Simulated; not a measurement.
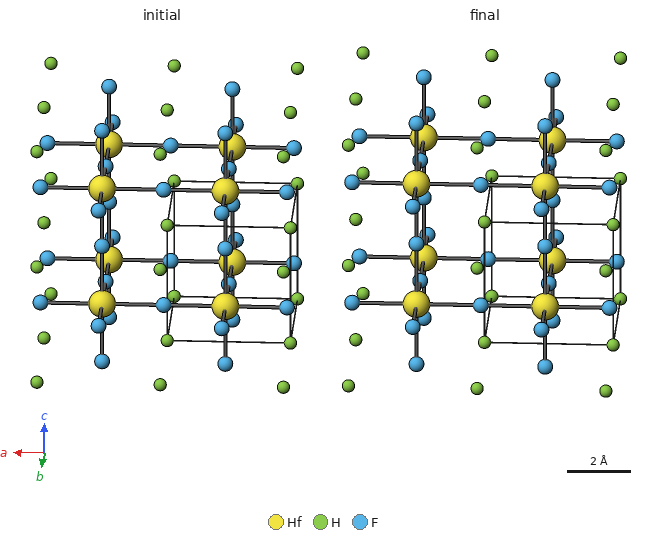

The structure of a crystal of HfHF3 (a generated structure, set up in Pm-3m) (coarse preliminary run) before (left) and after (right) a relaxation, at one scale.

The picture is a ball-and-stick view of the cell of the calculation, repeated 2 × 2 × 2 with one cell outlined, seen from a free direction.

These are results of an electronic-structure code, DFT PBE, scalar-relativistic, plane waves, PAW, not measurements. Set-up: plane-wave cutoff 420 eV; k-point mesh 4 × 4 × 4; occupations gaussian; smearing width 0.1 eV; no spin polarisation; cell and atoms relaxed; force threshold 0.04 eV/Å; at most 70 steps.

Describe what moved and what it gained.

Answer. The energy falls by 0.484 eV per cell of the calculation in 3 accepted moves (5 points after the start). All forces vanish by symmetry, so only the cell relaxes. Pressure: 20.57 GPa at the start and 0.29 GPa at the end. The SCF was repeated twice at an unchanged geometry on a basis and grid sized afresh for the cell, which shifted the energy by 58.7 meV per cell of the calculation at most. No atom moves by more than 0.005 Å relative to the cell. Cell: a = b = c 3.925 → 4.097 Å (+4.4 %). Volume +13.8 %. Some distances before and after: F–Hf 1.962 → 2.049 Å. The space group stays Pm-3m (No. 221). The run took 11 s on 1 thread of Arm Neoverse V1, with other jobs on the host, peak memory 0.32 GiB.

Limits of the set-up: the k-point mesh is coarse for a cell with partly filled bands.
